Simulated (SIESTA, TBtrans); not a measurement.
# 13 atomic layers of GaSb(001), Sb-terminated, between W(100) leads (relaxed at zero bias, lead layers held): electron transport

A study of how the conductance of 13 atomic layers of GaSb(001), Sb-terminated, between W(100) leads (relaxed at zero bias, lead layers held) changes with the level of theory. The current runs along the third cell vector; the first and last atoms are layers of the leads.

Method: PBE, numerical atomic orbitals (DZP), PseudoDojo norm-conserving files converted to PSML; other levels are named step by step, in the first sound run; inputs show where later runs differ, in SIESTA 5.4.2 and TBtrans 5.4.2.

**1. The starting structure**

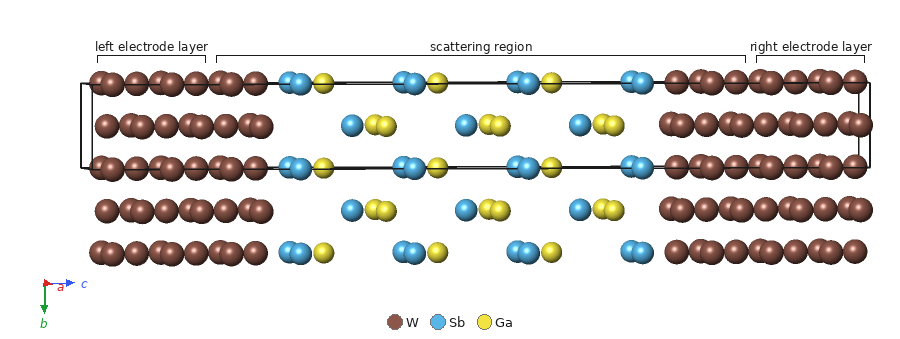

Start, viewed from the side, with the c axis across the page; tungsten brown, antimony blue, gallium yellow. 1×2×1 cells are drawn. Some periodic images of atoms are drawn too.

The cell holds 39 atoms: 26 W, 7 Sb and 6 Ga. Cell: a = 4.497 Å, b = 4.497 Å, c = 41.601 Å, α = 90.0°, β = 90.0°, γ = 90.0°. Regions: left electrode layer, 8 atoms (8 W); scattering region, 23 atoms (10 W, 7 Sb and 6 Ga); right electrode layer, 8 atoms (8 W). The structure's axis is c.

**2. Relaxing the channel**

Contact distances set the coupling to the leads, so they are relaxed before any transport step; the lead layers are held so that they stay copies of the electrode cell.

Contents of RELAX.fdf:

```
SystemLabel RELAX
NumberOfAtoms 39
NumberOfSpecies 3
%block ChemicalSpeciesLabel
  1 74 W
  2 51 Sb
  3 31 Ga
%endblock ChemicalSpeciesLabel
LatticeConstant 1.0 Ang
%block LatticeVectors
  4.497199 0.000000 0.000000
  0.000000 4.497199 0.000000
  0.000000 0.000000 41.600821
%endblock LatticeVectors
AtomicCoordinatesFormat Ang
%block AtomicCoordinatesAndAtomicSpecies
  0.000000 0.000000 0.795000 1
  2.248600 2.248600 0.795000 1
  2.248600 0.000000 2.385000 1
  0.000000 2.248600 2.385000 1
  0.000000 0.000000 3.975000 1
  2.248600 2.248600 3.975000 1
  2.248600 0.000000 5.565000 1
  0.000000 2.248600 5.565000 1
  0.000000 0.000000 7.155000 1
  2.248600 2.248600 7.155000 1
  2.248600 0.000000 8.745000 1
  0.000000 2.248600 8.745000 1
  0.000000 0.000000 10.864410 2
  2.248600 0.000000 12.387910 3
  2.248600 2.248600 13.911410 2
  0.000000 2.248600 15.434910 3
  0.000000 0.000000 16.958410 2
  2.248600 0.000000 18.481910 3
  2.248600 2.248600 20.005410 2
  0.000000 2.248600 21.528910 3
  0.000000 0.000000 23.052410 2
  2.248600 0.000000 24.575910 3
  2.248600 2.248600 26.099410 2
  0.000000 2.248600 27.622910 3
  0.000000 0.000000 29.146410 2
  2.248600 0.000000 31.265821 1
  0.000000 2.248600 31.265821 1
  0.000000 0.000000 32.855821 1
  2.248600 2.248600 32.855821 1
  2.248600 0.000000 34.445821 1
  0.000000 2.248600 34.445821 1
  0.000000 0.000000 36.035821 1
  2.248600 2.248600 36.035821 1
  2.248600 0.000000 37.625821 1
  0.000000 2.248600 37.625821 1
  0.000000 0.000000 39.215821 1
  2.248600 2.248600 39.215821 1
  2.248600 0.000000 40.805821 1
  0.000000 2.248600 40.805821 1
%endblock AtomicCoordinatesAndAtomicSpecies
XC.Functional GGA
XC.Authors PBE
PAO.BasisSize DZP
PAO.EnergyShift 0.01 Ry
PAO.SplitNorm 0.15
Mesh.Cutoff 200 Ry
ElectronicTemperature 1200 K
Spin non-polarized
MaxSCFIterations 100
SCF.MustConverge false
SCF.DM.Tolerance 0.001
SCF.H.Tolerance 0.01 eV
SCF.Mixer.Method Pulay
SCF.Mixer.Weight 0.1
SCF.Mixer.History 8
WriteMullikenPop 1
%block kgrid.MonkhorstPack
  3 0 0 0.0
  0 3 0 0.0
  0 0 1 0.0
%endblock kgrid.MonkhorstPack
MD.TypeOfRun Broyden
MD.Steps 14
MD.MaxForceTol 0.1 eV/Ang
MD.MaxDispl 0.15 Ang
Geometry.Must.Converge false
WriteForces true
WriteMDXmol true
%block Geometry.Constraints
  atom [1 -- 8]
  atom [32 -- 39]
%endblock Geometry.Constraints
```

Launch:

```sh
$ OMP_NUM_THREADS=1 mpirun -n 4 siesta RELAX.fdf > relax.out
```

Log:

```text
[set-up: chosen lines alone; mixer, timer, moment and ruler lines and repeats of a warning are left out throughout]
                           *  WELCOME TO SIESTA  *
reinit: Reading from file RELAX.fdf
reinit: System Label: RELAX
Semicore shell(s) with  8 electrons included in the valence for W
Semicore shell(s) with 10 electrons included in the valence for Sb
Semicore shell(s) with 10 electrons included in the valence for Ga
%block PAO.Basis                 # Define Basis set
# WARNING: This information might be incomplete!
W                     5                    # Species label, number of l-shells
 n=5   0   1                         # n, l, Nzeta
   2.777
   1.000
 n=6   0   2                         # n, l, Nzeta
   6.681      4.937
   1.000      1.000
 n=5   1   1                         # n, l, Nzeta
   3.293
   1.000
 n=6   1   1                         # n, l, Nzeta
   6.681
   1.000
 n=5   2   2                         # n, l, Nzeta
   5.647      3.913
   1.000      1.000
Sb                    4                    # Species label, number of l-shells
 n=5   0   2                         # n, l, Nzeta
   5.307      3.824
   1.000      1.000
 n=5   1   2                         # n, l, Nzeta
   6.817      4.987
   1.000      1.000
 n=4   2   1                         # n, l, Nzeta
   3.101
   1.000
 n=5   2   1                         # n, l, Nzeta
   6.817
   1.000
Ga                    4                    # Species label, number of l-shells
 n=4   0   2                         # n, l, Nzeta
   5.761      4.135
   1.000      1.000
 n=4   1   2                         # n, l, Nzeta
   7.969      5.866
   1.000      1.000
 n=3   2   1                         # n, l, Nzeta
   3.094
   1.000
 n=4   2   1                         # n, l, Nzeta
   7.969
   1.000
%endblock PAO.Basis
siesta: System type = bulk
initatomlists: Number of atoms, orbitals, and projectors:     39   728  1066
redata: Spin configuration                          = none
redata: Mesh Cutoff                                 =   200.0000 Ry
redata: Max. number of SCF Iter                     =      100
Total number of electrons:   547.000000
siesta: k-grid: Number of k-points = 5
  [ 1 -- 8 ]
  [ 32 -- 39 ]
                        Begin Broyden opt. move =      0
Attempting to read DM from file... Failed...
InitMesh: MESH = 40 x 40 x 360 = 576000
InitMesh: Mesh cutoff (required, used) =   200.000   206.968 Ry
[...]
iscf     Eharris(eV)        E_KS(eV)     FreeEng(eV)     dDmax    Ef(eV) dHmax(eV)
   scf:    1   -82785.796326   -83227.863785   -83228.580946  1.058249 -2.458808 85.758047
   scf:    2    80897.749046   -30530.839547   -30531.910687  3.367297 -5.728772**********
   scf:    3   -76193.612006   -83061.183003   -83061.820791  3.469874 -2.995818123.820769
   scf:    4   -83530.801272   -83392.187565   -83392.642335  0.225593 -2.816356 42.333144
   scf:    5   -83434.403623   -83417.720617   -83418.267934  0.086376 -2.855180 24.427843
   scf:    6   -83421.638928   -83421.924986   -83422.492430  0.057275 -2.943436 19.440839
   scf:    7   -83428.720878   -83427.515565   -83428.094049  0.041035 -2.994097 12.122514
   scf:    8   -83398.178179   -83423.882481   -83424.607334  0.143843 -3.295598 21.773556
   scf:    9   -83434.696342   -83433.876557   -83434.513849  0.056477 -3.399912  6.453755
   scf:   10   -83433.881948   -83434.165242   -83434.827312  0.028990 -3.386574  4.892243
   scf:   11   -83434.501346   -83434.551777   -83435.221213  0.018525 -3.362177  1.927013
   scf:   12   -83434.590594   -83434.777449   -83435.424342  0.015681 -3.381501  1.071408
[... 124 or more further cycles, with the geometry moves between them ...]
   scf:   16   -83435.892417   -83435.892393   -83436.475640  0.000182 -3.361524  0.008956
SCF Convergence by DM+H criterion
max |DM_out - DM_in|         :     0.0001821637
max |H_out - H_in|      (eV) :     0.0089564945
SCF cycle converged after 16 iterations
[...]
siesta: E_KS(eV) =           -83435.8924
[...]
Max    0.165604    constrained
[...]
[... cut ...]
[...]
InitMesh: MESH = 40 x 40 x 360 = 576000
InitMesh: Mesh cutoff (required, used) =   200.000   206.968 Ry
[...]
iscf     Eharris(eV)        E_KS(eV)     FreeEng(eV)     dDmax    Ef(eV) dHmax(eV)
   scf:    1   -83429.356552   -83433.826201   -83434.454236  0.028615 -3.296054  5.949804
   scf:    2   -44195.473446   -70397.070890   -70398.159540  2.813912 -3.667779538.784038
   scf:    3   -83607.494912   -83429.371027   -83429.938556  2.809168 -3.428607 18.650527
   scf:    4   -83405.374788   -83428.999506   -83429.591646  0.076789 -3.398382 16.628073
   scf:    5   -83435.276643   -83435.790326   -83436.370319  0.035051 -3.351235  1.540597
   scf:    6   -83435.899624   -83435.866610   -83436.448179  0.004474 -3.354192  0.918454
   scf:    7   -83435.897394   -83435.885145   -83436.465997  0.001103 -3.356673  0.508182
   scf:    8   -83435.896318   -83435.891398   -83436.471827  0.000581 -3.357959  0.441808
   scf:    9   -83435.901356   -83435.900444   -83436.479466  0.001522 -3.361741  0.053287
   scf:   10   -83435.900576   -83435.900555   -83436.479543  0.000204 -3.361653  0.023869
   scf:   11   -83435.900445   -83435.900506   -83436.479560  0.000104 -3.361571  0.005366
SCF Convergence by DM+H criterion
max |DM_out - DM_in|         :     0.0001042106
max |H_out - H_in|      (eV) :     0.0053656404
SCF cycle converged after 11 iterations
[...]
siesta: E_KS(eV) =           -83435.9005
[...]
Max    0.075485    constrained
[...]
outcoor: Relaxed atomic coordinates (Ang):
[...]
siesta: Final energy (eV):
siesta:  Band Struct. =  -15350.945920
siesta:       Kinetic =   34670.517788
siesta:       Hartree =  140476.123151
siesta:         Edftu =       0.000000
siesta:       Eso     =       0.000000
siesta:    Ext. field =       0.000000
siesta:         Exch. =  -18235.154912
siesta:         Corr. =   -1217.159662
siesta:     Bulk bias =       0.000000
siesta:   Exch.-corr. =  -19452.314574
siesta:  Ion-electron = -318082.753732
siesta:       Ion-ion =   78952.526861
siesta:       Ekinion =       0.000000
siesta: D3 dispersion =       0.000000
siesta:         Total =  -83435.900506
siesta:         Fermi =      -3.361571
[...]
WARNING: BASIS_ENTHALPY and BASIS_HARRIS_ENTHALPY files are deprecated. They will be removed in future releases.
[...]
Job completed
Job completed
```

It took 12 min on 4 MPI ranks of Arm Neoverse V1, shared host; peak memory 1.3 GiB.

The steps of the relaxation:

```
step  energy less that of the first step (eV)
   1                                   0.0000
   2                                  -0.2466
   3                                  -0.7573
   4                                  -0.9559
   5                                  -0.9723
   6                                  -1.0411
   7                                  -1.0367
   8                                  -1.0766
   9                                  -1.0685
  10                                  -1.0766
```

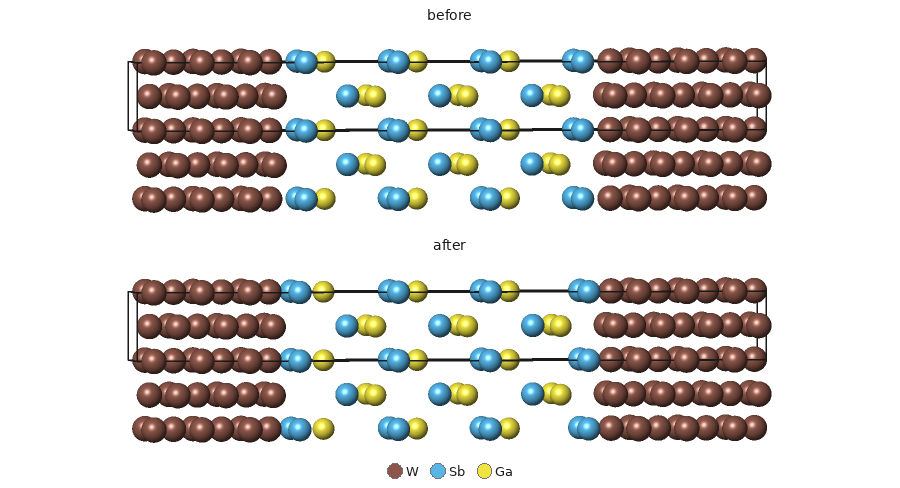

The structure before and after the relaxation, drawn at the same scale.

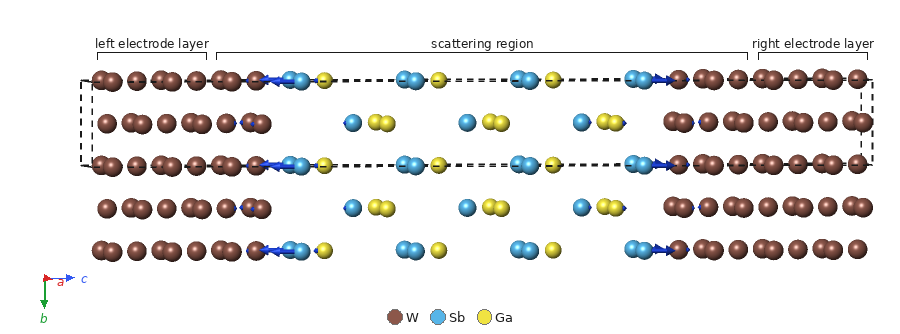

Displacements in the relaxation, exaggerated; the longest in the cell stands for 0.41 Å. 1×2×1 cells are drawn. Some periodic images of atoms are drawn too.

The atoms that moved most (Å):

```
atom     dx     dy      dz  length
Sb13  0.000  0.000  -0.414   0.414
Sb25  0.000  0.000   0.408   0.408
Ga14  0.000  0.000  -0.077   0.077
Ga24  0.000  0.000   0.074   0.074
 W26  0.000  0.000   0.063   0.063
 W12  0.000  0.000  -0.063   0.063
Sb15  0.000  0.000  -0.051   0.051
Sb23  0.000  0.000   0.051   0.051
```

Final coordinates:

```cif
data_structure
_symmetry_space_group_name_H-M 'P 1'
_symmetry_Int_Tables_number 1
_cell_length_a 4.4972
_cell_length_b 4.4972
_cell_length_c 41.6008
_cell_angle_alpha 90.000
_cell_angle_beta 90.000
_cell_angle_gamma 90.000
_cell_volume 841.37
loop_
_atom_site_label
_atom_site_type_symbol
_atom_site_fract_x
_atom_site_fract_y
_atom_site_fract_z
_atom_site_occupancy
W1 W 0.00000 0.00000 0.01911 1
W2 W 0.50000 0.50000 0.01911 1
W3 W 0.50000 0.00000 0.05733 1
W4 W 0.00000 0.50000 0.05733 1
W5 W 0.00000 0.00000 0.09555 1
W6 W 0.50000 0.50000 0.09555 1
W7 W 0.50000 0.00000 0.13377 1
W8 W 0.00000 0.50000 0.13377 1
W9 W 0.00000 0.00000 0.17189 1
W10 W 0.50000 0.50000 0.17320 1
W11 W 0.50000 0.00000 0.20906 1
W12 W 0.00000 0.50000 0.20870 1
Sb13 Sb 0.00000 0.00000 0.25120 1
Ga14 Ga 0.50000 0.00000 0.29592 1
Sb15 Sb 0.50000 0.50000 0.33317 1
Ga16 Ga 0.00000 0.50000 0.37119 1
Sb17 Sb 0.00000 0.00000 0.40786 1
Ga18 Ga 0.50000 0.00000 0.44450 1
Sb19 Sb 0.50000 0.50000 0.48088 1
Ga20 Ga 0.00000 0.50000 0.51727 1
Sb21 Sb 0.00000 0.00000 0.55391 1
Ga22 Ga 0.50000 0.00000 0.59059 1
Sb23 Sb 0.50000 0.50000 0.62860 1
Ga24 Ga 0.00000 0.50000 0.66579 1
Sb25 Sb 0.00000 0.00000 0.71042 1
W26 W 0.50000 0.00000 0.75309 1
W27 W 0.00000 0.50000 0.75274 1
W28 W 0.00000 0.00000 0.78995 1
W29 W 0.50000 0.50000 0.78858 1
W30 W 0.50000 0.00000 0.82820 1
W31 W 0.00000 0.50000 0.82830 1
W32 W 0.00000 0.00000 0.86623 1
W33 W 0.50000 0.50000 0.86623 1
W34 W 0.50000 0.00000 0.90445 1
W35 W 0.00000 0.50000 0.90445 1
W36 W 0.00000 0.00000 0.94267 1
W37 W 0.50000 0.50000 0.94267 1
W38 W 0.50000 0.00000 0.98089 1
W39 W 0.00000 0.50000 0.98089 1
```

This step gave:

```
free energy                            : -83436.4796 eV
Fermi energy                           : -3.362 eV
orbitals                               : 728
largest force component on a free atom : 0.07548 eV/Å
geometry steps                         : 11
```

The path lists 10 of the run's 11 geometries; the energy of the last one is missing from the table. From the first geometry to the last the energy changes by -1.08 eV.

**3. The electrode**

This step: PBE, numerical atomic orbitals (DZP), PseudoDojo norm-conserving files converted to PSML; periodic bulk run (SIESTA 5.4.2).

System of this step: principal layer of the lead. The cell holds 8 atoms: 8 W. Cell: a = 4.497 Å, b = 4.497 Å, c = 6.360 Å, α = 90.0°, β = 90.0°, γ = 90.0°. The structure's axis is c.

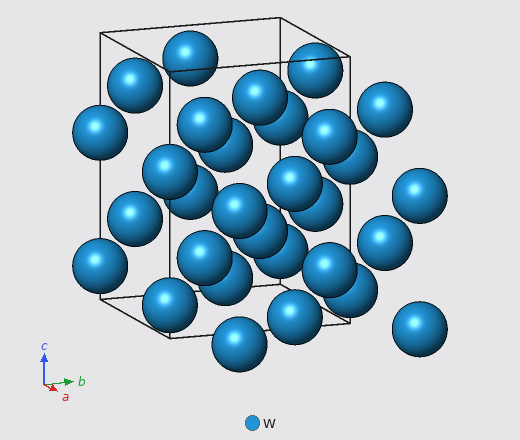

The cell of this step (tungsten blue). 2×1×1 cells are drawn. Some periodic images of atoms are drawn too.

The half-infinite leads enter through self-energies, which come from the Hamiltonian of one bulk principal layer. This run also gives the lead's Fermi level, to which the junction is matched.

Contents of ELEC.fdf:

```
SystemLabel ELEC
NumberOfAtoms 8
NumberOfSpecies 3
%block ChemicalSpeciesLabel
  1 74 W
  2 51 Sb
  3 31 Ga
%endblock ChemicalSpeciesLabel
LatticeConstant 1.0 Ang
%block LatticeVectors
  4.497199 0.000000 0.000000
  0.000000 4.497199 0.000000
  0.000000 0.000000 6.360000
%endblock LatticeVectors
AtomicCoordinatesFormat Ang
%block AtomicCoordinatesAndAtomicSpecies
  0.000000 0.000000 0.795000 1
  2.248600 2.248600 0.795000 1
  2.248600 0.000000 2.385000 1
  0.000000 2.248600 2.385000 1
  0.000000 0.000000 3.975000 1
  2.248600 2.248600 3.975000 1
  2.248600 0.000000 5.565000 1
  0.000000 2.248600 5.565000 1
%endblock AtomicCoordinatesAndAtomicSpecies
XC.Functional GGA
XC.Authors PBE
PAO.BasisSize DZP
PAO.EnergyShift 0.01 Ry
PAO.SplitNorm 0.15
Mesh.Cutoff 300 Ry
ElectronicTemperature 300 K
Spin non-polarized
MaxSCFIterations 200
SCF.MustConverge true
SCF.DM.Tolerance 0.0001
SCF.H.Tolerance 0.001 eV
SCF.Mixer.Method Pulay
SCF.Mixer.Weight 0.05
SCF.Mixer.History 10
WriteMullikenPop 1
%block kgrid.MonkhorstPack
  6 0 0 0.0
  0 6 0 0.0
  0 0 16 0.0
%endblock kgrid.MonkhorstPack
Diag.ParallelOverK true
TS.HS.Save true
TS.DE.Save true
```

Launch:

```sh
$ OMP_NUM_THREADS=1 mpirun -n 4 siesta ELEC.fdf > periodic.lead.out
```

Log:

```text
[set-up: chosen lines alone; mixer, timer, moment and ruler lines and repeats of a warning are left out throughout]
                           *  WELCOME TO SIESTA  *
reinit: Reading from file ELEC.fdf
reinit: System Label: ELEC
Semicore shell(s) with  8 electrons included in the valence for W
Semicore shell(s) with 10 electrons included in the valence for Sb
Semicore shell(s) with 10 electrons included in the valence for Ga
%block PAO.Basis                 # Define Basis set
# WARNING: This information might be incomplete!
W                     5                    # Species label, number of l-shells
 n=5   0   1                         # n, l, Nzeta
   2.777
   1.000
 n=6   0   2                         # n, l, Nzeta
   6.681      4.937
   1.000      1.000
 n=5   1   1                         # n, l, Nzeta
   3.293
   1.000
 n=6   1   1                         # n, l, Nzeta
   6.681
   1.000
 n=5   2   2                         # n, l, Nzeta
   5.647      3.913
   1.000      1.000
Sb                    4                    # Species label, number of l-shells
 n=5   0   2                         # n, l, Nzeta
   5.307      3.824
   1.000      1.000
 n=5   1   2                         # n, l, Nzeta
   6.817      4.987
   1.000      1.000
 n=4   2   1                         # n, l, Nzeta
   3.101
   1.000
 n=5   2   1                         # n, l, Nzeta
   6.817
   1.000
Ga                    4                    # Species label, number of l-shells
 n=4   0   2                         # n, l, Nzeta
   5.761      4.135
   1.000      1.000
 n=4   1   2                         # n, l, Nzeta
   7.969      5.866
   1.000      1.000
 n=3   2   1                         # n, l, Nzeta
   3.094
   1.000
 n=4   2   1                         # n, l, Nzeta
   7.969
   1.000
%endblock PAO.Basis
siesta: System type = bulk
initatomlists: Number of atoms, orbitals, and projectors:      8   152   256
redata: Spin configuration                          = none
redata: Mesh Cutoff                                 =   300.0000 Ry
redata: Max. number of SCF Iter                     =      200
Total number of electrons:   112.000000
siesta: k-grid: Number of k-points = 312
Attempting to read DM from file... Failed...
InitMesh: MESH = 48 x 48 x 72 = 165888
InitMesh: Mesh cutoff (required, used) =   300.000   314.848 Ry
[...]
iscf     Eharris(eV)        E_KS(eV)     FreeEng(eV)     dDmax    Ef(eV) dHmax(eV)
   scf:    1   -16476.007935   -16500.896190   -16500.900417  1.044238 -1.955937  5.315237
   scf:    2   -16502.315312   -16501.611034   -16501.615949  0.023557 -2.026431  4.903682
   scf:    3   -16508.234701   -16505.693063   -16505.698401  0.251295 -2.965513  0.025599
   scf:    4   -16505.693938   -16505.694057   -16505.699251  0.006399 -2.942671  0.096520
   scf:    5   -16505.695919   -16505.695063   -16505.700224  0.009257 -2.963990  0.009950
   scf:    6   -16505.695061   -16505.695062   -16505.700224  0.000090 -2.963917  0.010441
   scf:    7   -16505.695079   -16505.695072   -16505.700236  0.000881 -2.967606  0.000272
   scf:    8   -16505.695072   -16505.695072   -16505.700236  0.000012 -2.967636  0.000286
SCF Convergence by DM+H criterion
max |DM_out - DM_in|         :     0.0000118398
max |H_out - H_in|      (eV) :     0.0002859926
SCF cycle converged after 8 iterations
[...]
siesta: E_KS(eV) =           -16505.6951
[...]
Max    0.000010    constrained
[...]
siesta: Final energy (eV):
siesta:  Band Struct. =   -3528.795237
siesta:       Kinetic =    4407.128239
siesta:       Hartree =    1755.997812
siesta:         Edftu =       0.000000
siesta:       Eso     =       0.000000
siesta:    Ext. field =       0.000000
siesta:         Exch. =   -3359.630577
siesta:         Corr. =    -244.122863
siesta:     Bulk bias =       0.000000
siesta:   Exch.-corr. =   -3603.753441
siesta:  Ion-electron =   -8968.700015
siesta:       Ion-ion =  -10096.367668
siesta:       Ekinion =       0.000000
siesta: D3 dispersion =       0.000000
siesta:         Total =  -16505.695072
siesta:         Fermi =      -2.967636
[...]
WARNING: BASIS_ENTHALPY and BASIS_HARRIS_ENTHALPY files are deprecated. They will be removed in future releases.
[...]
Mulliken Atomic Populations:
Atom #   charge [q] valence [e]  Species
     1    -0.000000   14.000000  W
     2     0.000001   13.999999  W
     3    -0.000000   14.000000  W
     4    -0.000000   14.000000  W
     5    -0.000000   14.000000  W
     6     0.000001   13.999999  W
     7    -0.000000   14.000000  W
     8    -0.000000   14.000000  W
--------------------
 Total     0.000000
[...]
Job completed
Job completed
```

The job ended after 25 s (4 MPI ranks; peak memory 0.88 GiB).

This step gave:

```
free energy                                    : -16505.7002 eV
Fermi energy                                   : -2.968 eV
orbitals                                       : 152
largest coupling past the next principal layer : 0 eV
```

SIESTA lists orbital radii in bohr. The longest on the lead's atoms, 6.68 bohr, is 3.54 Å, so two such orbitals overlap up to 7.07 Å; the nearest atoms of layers two apart are 8.26 Å apart. The projectors of the pseudopotentials let the Hamiltonian reach a little farther than the overlap.

The open system couples each principal layer to its neighbours alone. The stored Hamiltonian has no element past the next layer.

[end of part 1 of 3]

[Logs are printed without paths, hosts, clocks, repeated set-up lines and the standing remarks that a program may print on its own settings, such as how far it seeks lower states.]

[Hosts, paths, dates, database ids (printed as entryN), source tags and the programs' standing remarks are cut or masked in the printed files.]

[The hand estimate by Mott's formula is printed only where it lies within 25 % of the full integral.]
